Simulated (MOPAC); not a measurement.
# C3H4F2 (SMILES C/C(F)=C/F) at PM3

What is the adiabatic ionisation energy of C3H4F2 at PM3? 

The results are computed with MOPAC 23.2.5.

10 further runs of the same task are left out: 10 set aside as unsound or not needed.

### 1 The molecule

C3H4F2 has 9 atoms, charge 0, and is taken as a singlet. As SMILES, `C/C(F)=C/F`. All atoms were displaced at random from a relaxed shape. The run starts from this shape.

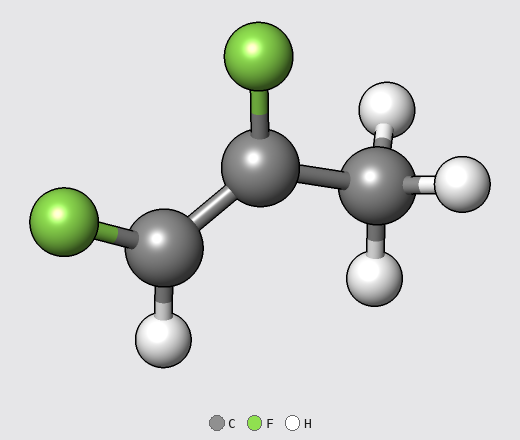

The structure, seen from a chosen angle (carbon grey, fluorine green, hydrogen white).

### 2 A geometry optimisation at PM3

Contents of mol.mop:

```
PM3 BONDS GNORM=0.01 MULLIK EF DISP CYCLES=300 AUX(PRECISION=9) THREADS=1
job C3H4F2

C      0.772385 1    -0.547424 1     0.671232 1
C      0.116526 1     0.284729 1    -0.354013 1
F      0.993452 1     0.976531 1    -1.130331 1
C     -1.185930 1     0.447244 1    -0.544974 1
F     -1.664253 1     1.222499 1    -1.493993 1
H      1.415521 1    -1.294930 1     0.198289 1
H      1.394453 1     0.080097 1     1.344015 1
H      0.011922 1    -1.050344 1     1.285492 1
H     -1.925379 1    -0.069881 1     0.078376 1
```

On the command line:

```bash
$ mopac mol.mop
```

mol.out:

```text
MOPAC v23.2.5
PM3 CALCULATION RESULTS
[...]
 *  GNORM      - EXIT WHEN GRADIENT NORM DROPS BELOW 0.010
[...]
           Empirical Formula: C3 H4 F2  =     9 atoms
      MOLECULAR POINT GROUP   :   Cs
[...]
 CYCLE:     1 TIME:   0.004 TIME LEFT:  2.00D  GRAD.:    84.761 HEAT: -81.25424
[...]
 CYCLE:    39 TIME:   0.004 TIME LEFT:  2.00D  GRAD.:     0.034 HEAT: -82.98594
[...]
     SCF FIELD WAS ACHIEVED
[...]
                              SUM =        -82.98594 KCAL/MOL = FINAL HEAT OF FORMATION
          TOTAL ENERGY            =      -1297.52318 EV
          ELECTRONIC ENERGY       =      -3459.51411 EV
          CORE-CORE REPULSION     =       2161.99093 EV
          COSMO AREA              =        106.95 SQUARE ANGSTROMS
          COSMO VOLUME            =         90.66 CUBIC ANGSTROMS
          GRADIENT NORM           =          0.03413          =       0.01138 PER ATOM
          IONIZATION POTENTIAL    =         10.174478 EV
          HOMO LUMO ENERGIES (EV) =        -10.174  0.233
          NO. OF FILLED LEVELS    =         15
          MOLECULAR WEIGHT        =         78.0614         POINT GROUP:  Cs
[...]
                             CARTESIAN COORDINATES
   1    C        0.765187809    -0.551145719     0.684153948
   2    C        0.150384871     0.311743553    -0.362098005
   3    F        1.005564923     0.981667625    -1.149632369
   4    C       -1.182990759     0.437453164    -0.538105598
   5    F       -1.689463284     1.222487208    -1.490280952
   6    H        1.409753190    -1.315391083     0.229702633
   7    H        1.386065174     0.045247553     1.366027088
   8    H       -0.000963397    -1.062202339     1.279857724
   9    H       -1.943659216    -0.071572088     0.057859360
           Empirical Formula: C3 H4 F2  =     9 atoms
      MOLECULAR POINT GROUP   :   Cs
[...]
              NET ATOMIC CHARGES AND DIPOLE CONTRIBUTIONS
  ATOM NO.   TYPE          CHARGE      No. of ELECS.   s-Pop       p-Pop
    1          C          -0.073923        4.0739     1.12298     2.95094
    2          C          -0.014953        4.0150     1.19121     2.82374
    3          F          -0.084463        7.0845     1.75826     5.32620
    4          C          -0.048299        4.0483     1.18180     2.86649
    5          F          -0.086273        7.0863     1.75645     5.32982
    6          H           0.061832        0.9382     0.93817
    7          H           0.061838        0.9382     0.93816
    8          H           0.055131        0.9449     0.94487
    9          H           0.129112        0.8709     0.87089
 DIPOLE           X         Y         Z       TOTAL
 POINT-CHG.    -0.091    -1.536     1.841     2.399
 HYBRID        -0.051    -0.160     0.191     0.255
 SUM           -0.142    -1.696     2.032     2.651
[...]
 * JOB ENDED NORMALLY *
[...]
```

Run time: 0.1 s. Hardware: 1 thread of Arm Neoverse N1, shared host.

The path in brief:

```tsv
step	energy from the first frame kept (eV)	largest force (eV/Å)
0	0.0000	2.7215
2	-0.0399	1.5257
4	-0.0674	0.3882
6	-0.0716	0.2245
8	-0.0743	0.0783
10	-0.0747	0.0897
12	-0.0749	0.0270
14	-0.0750	0.0238
16	-0.0750	0.0101
18	-0.0751	0.0076
20	-0.0751	0.0024
22	-0.0751	0.0013
24	-0.0751	0.0012
26	-0.0751	0.0010
28	-0.0751	0.0009
30	-0.0751	0.0009
32	-0.0751	0.0009
34	-0.0751	0.0009
36	-0.0751	0.0012
38	-0.0751	0.0011
```

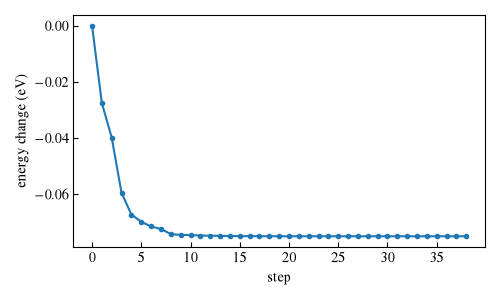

Energy along the run.

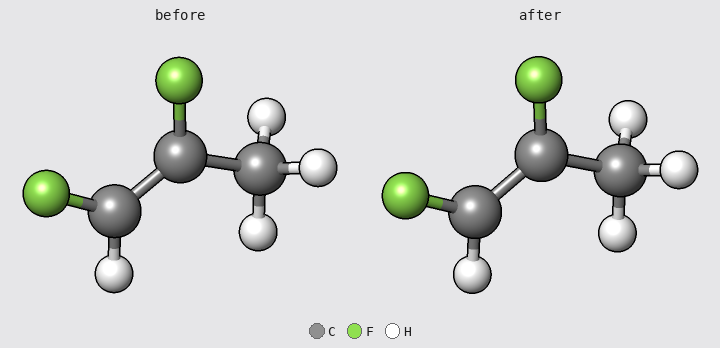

Before and after, at one scale.

After the run. Bond lengths: C1–C2 1.489 Å, C2–F3 1.342 Å, C2–C4 1.351 Å, C4–F5 1.334 Å, C1–H6 1.098 Å, C1–H7 1.098 Å, C1–H8 1.097 Å, C4–H9 1.092 Å. Some angles: C1–C2–F3 116.0°, C1–C2–C4 123.6°, F3–C2–C4 120.4°, C2–C4–F5 121.5°, C2–C1–H6 110.8°, C2–C1–H7 110.8°, C2–C1–H8 111.3°, C2–C4–H9 125.0°, F5–C4–H9 113.5°, H6–C1–H7 107.6°.

### 3 The doublet cation: a structure relaxation at PM3

Contents of mol.mop:

```
PM3 GNORM=0.05 CYCLES=300 UHF DOUBLET CHARGE=1 DISP THREADS=1 AUX(PRECISION=6)
C3H4F2

C      0.765188 +1    -0.551146 +1     0.684154 +1
C      0.150385 +1     0.311744 +1    -0.362098 +1
F      1.005565 +1     0.981668 +1    -1.149632 +1
C     -1.182991 +1     0.437453 +1    -0.538106 +1
F     -1.689463 +1     1.222487 +1    -1.490281 +1
H      1.409753 +1    -1.315391 +1     0.229703 +1
H      1.386065 +1     0.045248 +1     1.366027 +1
H     -0.000963 +1    -1.062202 +1     1.279858 +1
H     -1.943659 +1    -0.071572 +1     0.057859 +1
```

On the command line:

```bash
$ mopac mol.mop
```

mol.out (excerpt; [...] marks lines left out):

```text
MOPAC v23.2.5
PM3 CALCULATION RESULTS
[...]
 *  GNORM      - EXIT WHEN GRADIENT NORM DROPS BELOW 0.050
[...]
           Empirical Formula: C3 H4 F2  =     9 atoms
      MOLECULAR POINT GROUP   :   Cs
[...]
 CYCLE:     1 TIME:   0.004 TIME LEFT:  2.00D  GRAD.:   232.429 HEAT:  147.1052
[...]
 CYCLE:    23 TIME:   0.004 TIME LEFT:  2.00D  GRAD.:     0.045 HEAT:  139.4996
[...]
     SCF FIELD WAS ACHIEVED
[...]
                              SUM =        139.49955 KCAL/MOL = FINAL HEAT OF FORMATION
          TOTAL ENERGY            =      -1287.87530 EV
          ELECTRONIC ENERGY       =      -3446.42460 EV
          CORE-CORE REPULSION     =       2158.54930 EV
          COSMO AREA              =        106.70 SQUARE ANGSTROMS
          COSMO VOLUME            =         90.61 CUBIC ANGSTROMS
          GRADIENT NORM           =          0.04463          =       0.01488 PER ATOM
          IONIZATION POTENTIAL    =         16.945166 EV
          ALPHA SOMO LUMO (EV)    =        -16.945 -7.786
          BETA  SOMO LUMO (EV)    =        -19.592 -9.107
          NO. OF ALPHA ELECTRONS  =         15
          NO. OF BETA  ELECTRONS  =         14
          MOLECULAR WEIGHT        =         78.0614         POINT GROUP:  Cs
[...]
                             CARTESIAN COORDINATES
[...]
              NET ATOMIC CHARGES AND DIPOLE CONTRIBUTIONS
  ATOM NO.   TYPE          CHARGE      No. of ELECS.   s-Pop       p-Pop
    1          C          -0.176862        4.1769     1.13805     3.03881
    2          C           0.307028        3.6930     1.23049     2.46248
    3          F           0.020113        6.9799     1.74582     5.23407
    4          C           0.224880        3.7751     1.22896     2.54616
    5          F           0.029240        6.9708     1.74113     5.22963
    6          H           0.153485        0.8465     0.84651
    7          H           0.153576        0.8464     0.84642
    8          H           0.114128        0.8859     0.88587
    9          H           0.174412        0.8256     0.82559
 DIPOLE           X         Y         Z       TOTAL
 POINT-CHG.    -0.438    -2.503     2.994     3.927
 HYBRID        -0.009    -0.088     0.105     0.137
 SUM           -0.448    -2.590     3.099     4.064
[...]
                    (S**2)  =    0.753918
[...]
 * JOB ENDED NORMALLY *
[...]
```

Wall time 0.1 s (1 thread of Arm Neoverse N1, shared host).

Step by step:

```tsv
step	energy from the first frame kept (eV)	largest force (eV/Å)
0	0.0000	7.0240
1	-0.2035	4.0787
2	-0.2779	2.0191
3	-0.2957	1.8466
4	-0.3229	0.6159
5	-0.3230	0.6913
6	-0.3261	0.3579
7	-0.3280	0.1826
8	-0.3286	0.0554
9	-0.3291	0.0659
10	-0.3295	0.0492
11	-0.3296	0.0219
12	-0.3296	0.0302
13	-0.3297	0.0305
14	-0.3297	0.0170
15	-0.3298	0.0127
16	-0.3298	0.0177
17	-0.3298	0.0109
18	-0.3298	0.0041
19	-0.3298	0.0025
20	-0.3298	0.0017
21	-0.3298	0.0011
22	-0.3298	0.0012
```

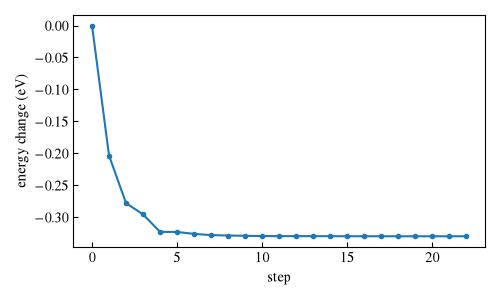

Energy along the run.

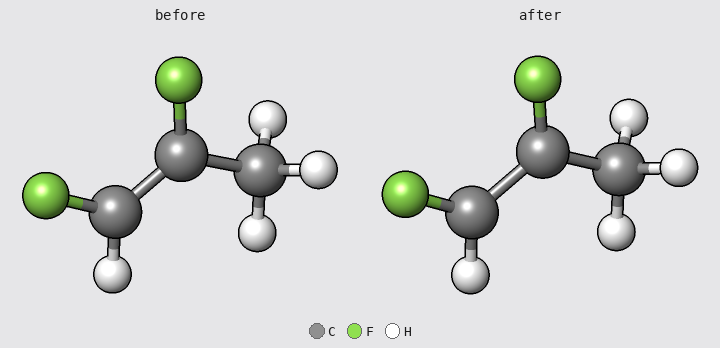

Before and after, at one scale.

After the run. Bond lengths: C1–C2 1.461 Å, C2–F3 1.310 Å, C2–C4 1.446 Å, C4–F5 1.299 Å, C1–H6 1.109 Å, C1–H7 1.109 Å, C1–H8 1.100 Å, C4–H9 1.103 Å. Some angles: C1–C2–F3 119.6°, C1–C2–C4 122.0°, F3–C2–C4 118.4°, C2–C4–F5 119.8°, C2–C1–H6 111.2°, C2–C1–H7 111.2°, C2–C1–H8 113.3°, C2–C4–H9 123.6°, F5–C4–H9 116.5°, H6–C1–H7 104.4°.

### 4 Summary of results

Level: PM3.

```
                                                               quantity           value
                                    run 1, PM3: total energy at the end    -47.68310 Eh
                                              run 1, PM3: dipole moment          2.65 D
                                                run 1, PM3: HOMO energy       -10.17 eV
                                                run 1, PM3: LUMO energy         0.23 eV
                                              run 1, PM3: HOMO–LUMO gap        10.41 eV
                                          run 1, PM3: heat of formation  -83.0 kcal/mol
                                doublet cation: total energy at the end    -47.32854 Eh
                             doublet cation: HOMO energy (over α and β)       -16.95 eV
                             doublet cation: LUMO energy (over α and β)        -9.11 eV
                                      doublet cation: heat of formation  139.5 kcal/mol
                                                   doublet cation: ⟨S²⟩           0.754
adiabatic ionisation energy (to the doublet cation, no zero-point term)        9.648 eV
```

**Reading.** The adiabatic ionisation energy (to the doublet cation, no zero-point term) is 9.65 eV (931 kJ/mol). The optimisation (run 1, PM3) took 38 steps and changed the energy by -0.075 eV. The optimisation (doublet cation) took 22 steps and changed the energy by -0.330 eV.
